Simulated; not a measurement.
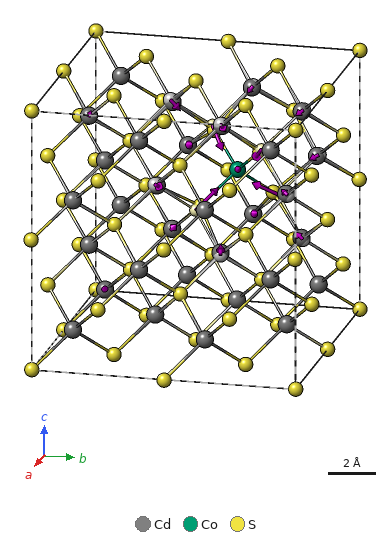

A relaxation of a defect cell of composition Cd31CoS32 (cell charge −1). The starting structure is drawn faded, the final one solid; purple arrows show the displacements, 5 times their true length.

The picture is a ball-and-stick view of the cell of the calculation (origin shifted), seen from a free direction.

These are results of an electronic-structure code, DFT, PBEsol, PAW, plane waves, not measurements. Set-up: plane-wave cutoff 420 eV; k-point mesh 1 × 1 × 1; mesh shifted by (0.25, 0.25, 0.25); collinear spin; atoms relaxed in a fixed cell; force threshold 0.03 eV/Å; at most 80 steps.

**Which element moves most?**

Sulfur: up to 0.31 Å, against 0.14 Å for cadmium.

**What happened in the run?**

The energy falls by 1.088 eV per cell of the calculation in 5 geometry steps. Largest force component: 0.98 eV/Å at the start, 0.02 eV/Å at the end. The atom that moves furthest is an S atom (0.31 Å along [−3 2 2]). By element the largest moves are S 0.31 Å, Cd 0.14 Å, Co 0.07 Å. The cell stays as it was. Near-neighbour distances that change, for instance: Co–S 2.572 → 2.270 Å, Co–S 2.521 → 2.252 Å, Co–S 2.527 → 2.270 Å, Co–S 2.497 → 2.271 Å. Among the angles between lasting bonds that change: S–Cd–S 107.1° → 116.2°, Cd–S–Co 108.1° → 116.9°, S–Cd–S 108.4° → 116.3°.

Limits of the set-up: the cell is charged, on a uniform background, and energies carry no finite-size correction.

Cost: the run behind this (64 atoms in its input, 2 SCF iterations) took 12 s (wall time) on one NVIDIA GB200 GPU, with 8 threads of Arm Neoverse V2. Launch command: `dft run in.yaml --threads 8 --pin off --max-ram 118750MiB --runs-dir r --events-out ev --progress --plain --backend cuda --devices 0, --max-vram 170GiB`. The host was shared, and the program was a development build.
